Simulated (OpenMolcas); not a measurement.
# One shape, several levels: SiHOF (SMILES O[Si]F)

Aim: a comparison of 6 runs (HF/3-21G, B3LYP/6-31G*, BP86/pcseg-1, M06-2X/def2-SVP, PBE0/def2-SVP) of SiHOF. 

Program for the calculation: OpenMolcas 26.06.

9 further runs of the same task are left out: 2 that didn't finish, 7 set aside as unsound or not needed.

## (1) Starting point

SiHOF: 4 atoms, total charge 0, spin state singlet. As SMILES, `O[Si]F`. The coordinates come from a GFN2-xTB relaxation.

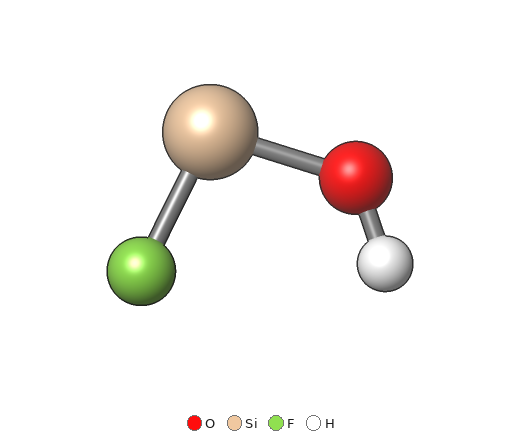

Viewed from a chosen angle; oxygen red, silicon light orange, fluorine green, hydrogen white.

## (2) Energy and forces at HF/3-21G (run 1)

Contents of struct.xyz:

```xyz
4

O     -0.560720     0.735830    -0.178750
Si     0.270050     0.078240     1.029450
F      0.903200    -1.214360     0.226270
H     -0.612530     0.400300    -1.076970
```

Contents of run.input:

```
&GATEWAY
  BASLIB = $CurrDir
  COORD = struct.xyz
  BASIS = 3-21G
  GROUP = NoSym

&SEWARD

&SCF
  THRESHOLDS = 1e-10 1e-07 1e-07 1e-05
  PRORBITALS = 0

&ALASKA
```

The basis set 3-21G is read from a file made from the Basis Set Exchange's data (not shown).

Started as:

```console
export MOLCAS_MEM=1860
pymolcas run.input > run.log
```

Standard output:

```text
--- Start Module: gateway ---
[...]
--- Stop Module: gateway /rc=_RC_ALL_IS_WELL_ ---
[...]
      Basis functions           33
[...]
--- Start Module: scf ---
[...]
       Convergence after  12 Iterations
[...]
::    Total SCF energy                               -461.4140387220
[...]
      Total spin, S                                     0.0000000000
[...]
      Total electronic charge=   32.000000
      Total            charge=   -0.000000
[...]
      Dipole Moment (debye):
      Origin of the operator (angstrom)=    0.2365   -0.1361    0.4557
                   X= -4.2665E-01               Y=  1.8481E-01               Z= -9.6044E-01           Total=  1.0671E+00
      Quadrupole Moment (debye*angstrom):
[...]
--- Stop Module: scf /rc=_RC_ALL_IS_WELL_ ---
--- Start Module: alaska ---
[...]
 *              Molecular gradients               *
 **************************************************
  Irreducible representation: a
 ------------------------------------------------------------------------------------------
                              X                       Y                       Z
 ------------------------------------------------------------------------------------------
  O1                1.56965184605955E-02   -9.25960752232413E-03    2.98159259798148E-02
  SI2              -2.32348750995903E-02    1.68667992745570E-02   -3.71779249632045E-02
  F3                3.27300440419442E-03   -4.57975893803386E-03    4.55060137465324E-04
  H4                4.26535223480534E-03   -3.02743281420637E-03    6.90693884591109E-03
 ------------------------------------------------------------------------------------------
--- Stop Module: alaska /rc=_RC_ALL_IS_WELL_ ---
[...]
```

It took 3.3 s on 1 thread of Intel Xeon Platinum 8488C (Sapphire Rapids), shared host; peak memory 0.37 GiB.

## (3) Energy and forces at B3LYP/6-31G(d) (spherical functions) (run 2)

Contents of geom.xyz:

```xyz
4

O     -0.560720     0.735830    -0.178750
Si     0.270050     0.078240     1.029450
F      0.903200    -1.214360     0.226270
H     -0.612530     0.400300    -1.076970
```

Contents of job.input:

```
* FHOSi Kohn-Sham DFT

&gateway
 baslib = $CurrDir
 coord = geom.xyz
 basis = 6-31Gs
 group = NoSym

&seward
 gridinput
 Grid=UltraFine
 End of Grid

&scf
 ksdft = B3LYP
 thresholds = 1e-10 1e-07 1e-07 1e-05
 prorbitals = 1 1

&alaska
```

The basis set 6-31G* is read from a file made from the Basis Set Exchange's data (not shown).

Started as:

```console
export MOLCAS_MEM=1860
pymolcas job.input > job.log
```

Standard output:

```text
--- Start Module: gateway ---
[...]
--- Stop Module: gateway /rc=_RC_ALL_IS_WELL_ ---
[...]
      Basis functions           48
[...]
--- Start Module: scf ---
[...]
       Convergence after  14 Iterations
[...]
::    Total KS-DFT energy                            -465.2185731403
[...]
      Total spin, S                                     0.0000000000
[...]
      Total electronic charge=   32.000000
      Total            charge=   -0.000000
[...]
      Dipole Moment (debye):
      Origin of the operator (angstrom)=    0.2365   -0.1361    0.4557
                   X= -4.5538E-01               Y=  1.4409E-01               Z= -1.1391E+00           Total=  1.2352E+00
      Quadrupole Moment (debye*angstrom):
[...]
--- Stop Module: scf /rc=_RC_ALL_IS_WELL_ ---
[...]
--- Start Module: alaska ---
[...]
 *              Molecular gradients               *
 **************************************************
  Irreducible representation: a
 ------------------------------------------------------------------------------------------
                              X                       Y                       Z
 ------------------------------------------------------------------------------------------
  O1                2.03063954243365E-02   -2.43450156356335E-02    1.15454418111929E-02
  SI2              -1.85719866196239E-02    2.12787441162883E-02   -1.27188167041723E-02
  F3               -1.57656987892274E-04   -2.94881591170970E-03   -6.90032902820015E-03
  H4               -1.57675181681971E-03    6.01508743102219E-03    8.07370392117512E-03
 ------------------------------------------------------------------------------------------
--- Stop Module: alaska /rc=_RC_ALL_IS_WELL_ ---
[...]
```

Run time: 13 s. Hardware: 1 thread of Intel Xeon Platinum 8488C (Sapphire Rapids), shared host; peak memory 0.38 GiB.

Runs 3 to 5 aren't shown in full; the table further down has their settings and results.

## (4) Energy and forces at PBE0/def2-SVP (run 6)

Contents of run.inp:

```
&gateway
baslib=$CurrDir
coord
4
bohr
O     -1.05960723     1.39051717    -0.33778854
Si     0.51032054     0.14785217     1.94537856
F      1.70680064    -2.29480782     0.42758833
H     -1.15751394     0.75645737    -2.03517834
basis=def2-SVP
group=NoSym
&seward
gridinput
Grid=UltraFine
End of Grid
&scf
ksdft=PBE0
thresholds=1e-10 1e-07 1e-07 1e-05
prorbitals=0
&alaska
```

The basis set def2-SVP is read from a file made from the Basis Set Exchange's data (not shown).

Started as:

```console
export MOLCAS_MEM=1860
pymolcas run.inp > run.log
```

Standard output:

```text
--- Start Module: gateway ---
[...]
--- Stop Module: gateway /rc=_RC_ALL_IS_WELL_ ---
[...]
      Basis functions           51
[...]
--- Start Module: scf ---
[...]
       Convergence after  13 Iterations
[...]
::    Total KS-DFT energy                            -464.6994655639
[...]
      Total spin, S                                     0.0000000000
[...]
      Total electronic charge=   32.000000
      Total            charge=   -0.000000
[...]
      Dipole Moment (debye):
      Origin of the operator (angstrom)=    0.2365   -0.1361    0.4557
                   X= -5.2078E-01               Y=  2.5992E-01               Z= -1.0946E+00           Total=  1.2397E+00
      Quadrupole Moment (debye*angstrom):
[...]
--- Stop Module: scf /rc=_RC_ALL_IS_WELL_ ---
[...]
--- Start Module: alaska ---
[...]
 *              Molecular gradients               *
 **************************************************
  Irreducible representation: a
 ------------------------------------------------------------------------------------------
                              X                       Y                       Z
 ------------------------------------------------------------------------------------------
  O1                1.86160920346019E-02   -1.98971189088368E-02    1.58789545864968E-02
  SI2              -1.53796526157755E-02    1.49241482153766E-02   -1.64156434122518E-02
  F3               -2.13448528173465E-03    1.65267988815287E-03   -3.16083142647372E-03
  H4               -1.10195413707648E-03    3.32029080530716E-03    3.69752025222692E-03
 ------------------------------------------------------------------------------------------
--- Stop Module: alaska /rc=_RC_ALL_IS_WELL_ ---
[...]
```

Run time: 10 s. Hardware: 1 thread of Intel Xeon Platinum 8488C (Sapphire Rapids), shared host; peak memory 0.38 GiB.

## (5) All runs side by side

```
run                               level  integration grid  Cartesian functions  energy (Eh)  dipole moment (D)  HOMO energy (eV)  LUMO energy (eV)  wall time
  1                            HF/3-21G                 –                   no  -461.414039               1.07            -10.34              1.86      3.3 s
  2  B3LYP/6-31G* (spherical functions)         UltraFine                   no  -465.218573               1.24             -7.43             -1.44       13 s
  3  B3LYP/6-31G* (Cartesian functions)         UltraFine                  yes  -465.222958               1.22             -7.43             -1.45       12 s
  4                        BP86/pcseg-1         UltraFine                   no  -465.212873               1.18             -6.76             -2.44       11 s
  5                     M06-2X/def2-SVP         UltraFine                   no  -464.922139               1.14             -8.73             -0.40       14 s
  6                       PBE0/def2-SVP         UltraFine                   no  -464.699466               1.24             -7.68             -1.32       10 s
```

## (6) What came out

```
                       quantity          value
            run 6: total energy  -464.69947 Eh
           run 6: dipole moment         1.24 D
             run 6: HOMO energy       -7.68 eV
             run 6: LUMO energy       -1.32 eV
           run 6: HOMO–LUMO gap        6.36 eV
run 6: largest force on an atom     1.622 eV/Å
```

What this shows: The dipole moment (its size) runs from 1.07 D (HF/3-21G) to 1.24 D (PBE0/def2-SVP). The two ends differ in method and basis. The HOMO–LUMO gap runs from 4.32 eV (BP86/pcseg-1) to 12.20 eV (HF/3-21G). Totals of different functionals can't be ranked against each other. All runs together took 62 s, the longest 14 s.
